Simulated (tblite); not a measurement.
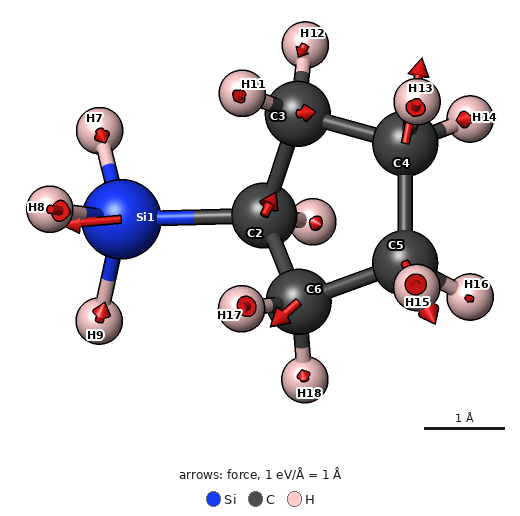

Starting geometry of C$_{5}$H$_{12}$Si with the computed forces as red arrows. A ball-and-stick model, seen at a tilt.

Method: GFN2-xTB geometry optimisation, gas phase in tblite. 

Q: Is this structure relaxed? If not, where do the atoms go?

A: It isn't relaxed: the largest force vector, on a C atom, is 1.12 eV/Å. The final displacements follow the starting forces only in part (cosine between the two patterns 0.42). After 25 geometry steps the energy has fallen by 5.31 kJ/mol. The largest move after the best rigid fit is that of an H atom, 0.055 Å. By element the largest moves are H 0.055 Å, C 0.029 Å, Si 0.011 Å. Among the contacts that change: C–C 1.510 → 1.541 Å, H–Si 1.493 → 1.465 Å, C–H 1.106 → 1.090 Å, C–Si 1.883 → 1.899 Å. Bond angles that change, for instance: Si–C–H 106.5° → 109.5°. Cost: 0.15 s on 1 thread of Arm Neoverse V1 (shared host).
